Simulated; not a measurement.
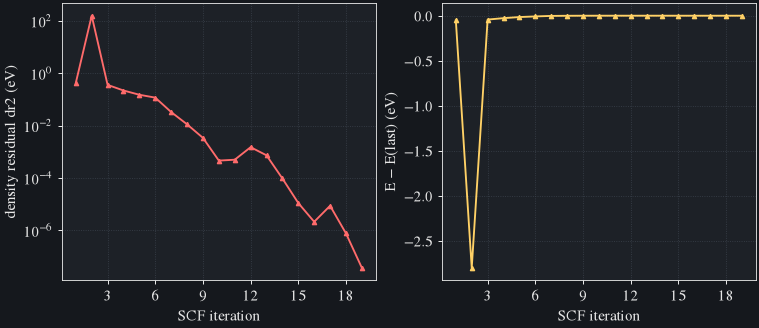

The plot shows the SCF iterations of a calculation: density residual dr2, Harris–Foulkes energy less its last value. The starting density is a sum of atomic densities corrected by a trained network.

Yb$_{3}$Se$_{3}$S (slab, 7 atoms in the cell), run with an electronic-structure code.

```
crystal:
  lattice:
    - [4.1408172701, 0.0, 0.0]
    - [0.0, 4.1408172701, 0.0]
    - [0.0, 0.0, 24.8559999426]
  atoms:
    - { symbol: Yb, position: [0.0, 0.0, 0.3419697465] }
    - { symbol: Se, position: [0.5, 0.5, 0.3419697465] }
    - { symbol: Yb, position: [0.5, 0.5, 0.460426062] }
    - { symbol: Se, position: [0.0, 0.0, 0.4580922765] }
    - { symbol: Yb, position: [0.0, 0.0, 0.5727450502] }
    - { symbol: Se, position: [0.5, 0.5, 0.580533355] }
    - { symbol: S, position: [0.75, 0.75, 0.6552663521] }
basis:
  ecutwfc: 420
kpoints:
  mp_grid: { grid: [7, 7, 1] }
hamiltonian:
  xc: pbe
  dispersion: d3bjatm
scf:
  occupations: { method: gaussian, width: 0.1 }
output:
  forces: true
  eigenvalues: true
efield:
  axis: 3
  dipole_correction: true
  ramp_width: 0.04
```

Command:
```bash
dft run input.yaml --threads 4 --pin off --max-ram 10240MiB --backend cpu --events-out ev --progress --plain --runs-dir out
```

How did this run end?

It converged, after 19 iterations. The residual falls unevenly and jumps up by a factor of two or more 3 times on the way down, most sharply at step 2 (by a factor of about 400).

Run time: the run behind this (7 atoms in its input) took 18 s of wall time on 4 threads of Arm Neoverse V2, with a peak memory of 1.2 GiB. The host was shared, so the time is rough. The program was a development build.
